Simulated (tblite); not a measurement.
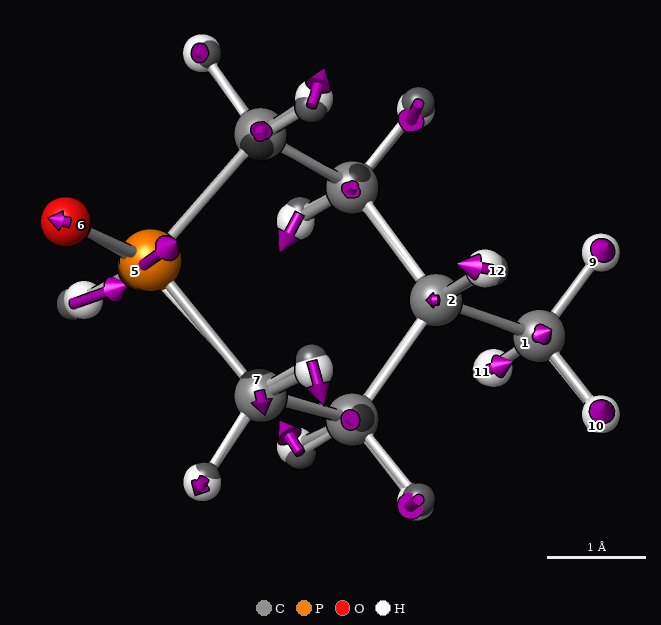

A relaxation of C₆H₁₃OP. The starting structure is drawn faded, the final one solid; purple arrows show the displacements, 5 times their true length. The two geometries are superimposed by the best rigid fit.

Style: ball-and-stick. Shown at a tilt.

The calculation used GFN2-xTB geometry optimisation, gas phase (tblite 0.8.0). 

**What did the optimiser do to the structure, and how much energy did it gain?**

The atom that moves furthest after the best rigid fit is an H atom (0.17 Å). By element the largest moves are H 0.17 Å, P 0.16 Å, C 0.06 Å, O 0.05 Å. Among the contacts that change: O–P 1.512 → 1.465 Å, C–H 1.075 → 1.095 Å, C–C 1.551 → 1.532 Å, C–H 1.109 → 1.093 Å. Bond angles that change, for instance: C–P–O 108.3° → 115.7°, C–P–H 110.6° → 103.3°, O–P–H 118.8° → 114.2°. Over 47 geometry steps the energy falls by 31.9 kJ/mol.
